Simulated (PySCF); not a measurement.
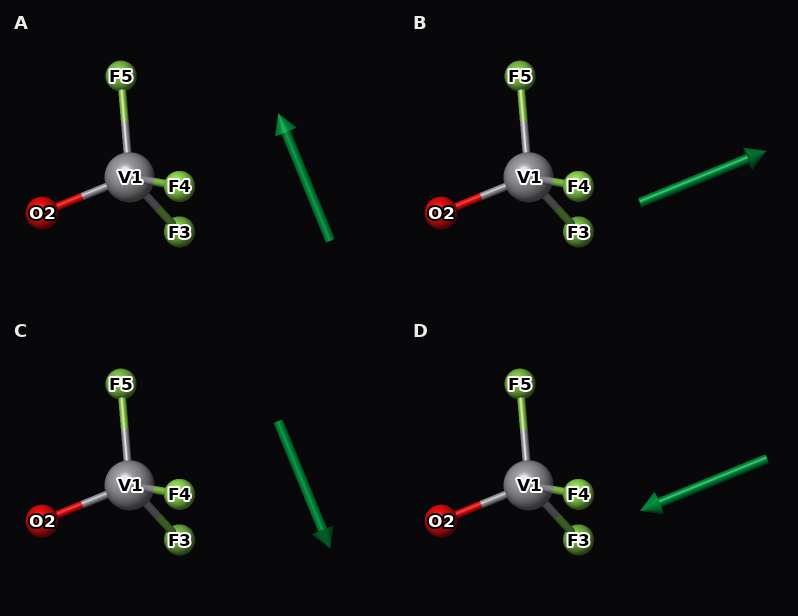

The same molecule four times, each with an arrow. Charge 0, singlet. Computed geometry: PBE0/def2-SVP optimisation. Method: RKS-based PBE0, V def2-SVP, O def2-SVP, F def2-SVP; non-relativistic; density fitting (PySCF 2.14.0).

Which arrow points along the dipole moment, from the negative to the positive end?

B. The dipole moment is 0.32 D; it points from the side of O2 to the side of F3, F4, F5 (the outermost atoms at the two ends).

The search tried a few shapes and spins; others may lie lower.

The PySCF run behind this (5 atoms in its input) took 33 s of wall time on 4 threads (processor not recorded).
